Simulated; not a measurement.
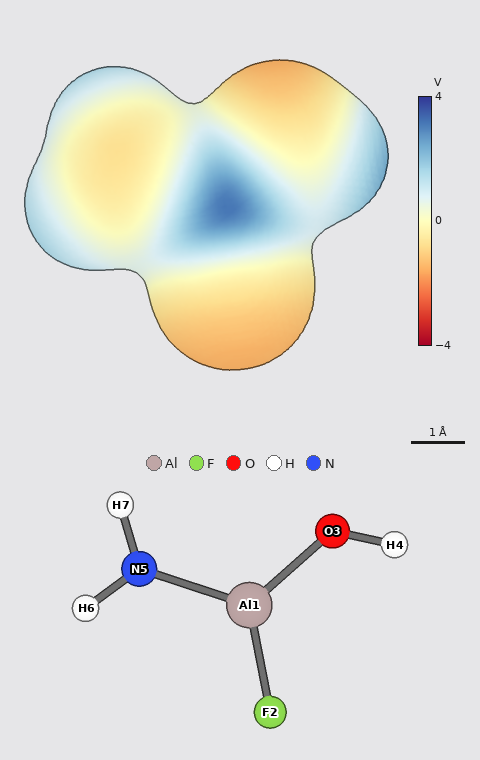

*AlFH₃NO. The electrostatic potential painted on the density surface at 0.002 e/bohr³, seen across its widest extent; the colour scale runs from red (negative) to blue (positive). The bare structure is drawn below in the same view.*

Method: RKS r2SCAN-D4/def2-SVP.

```xyz
7

Al   -0.0828   -0.2158   -0.1371
F    -0.0017   -0.4496    1.5093
O     1.3204   -0.2222   -1.0859
H     2.2154   -0.3533   -0.7657
N    -1.6476    0.0399   -0.8910
H    -2.5349    0.0605   -0.4008
H    -1.7919    0.1887   -1.8838
```

Describe the electrostatic potential map.

The most negative region (about −1.6 V) lies over O3, the most positive (about +3.1 V) over Al1. O3 is a likely acceptor of a hydrogen bond.

The r2SCAN-D4/def2-SVP relaxation behind this (7 atoms in its input) needed 45 s of wall time on one thread of Arm Neoverse V2, with a peak memory of 0.16 GiB. The host was shared, and the program was a development build.
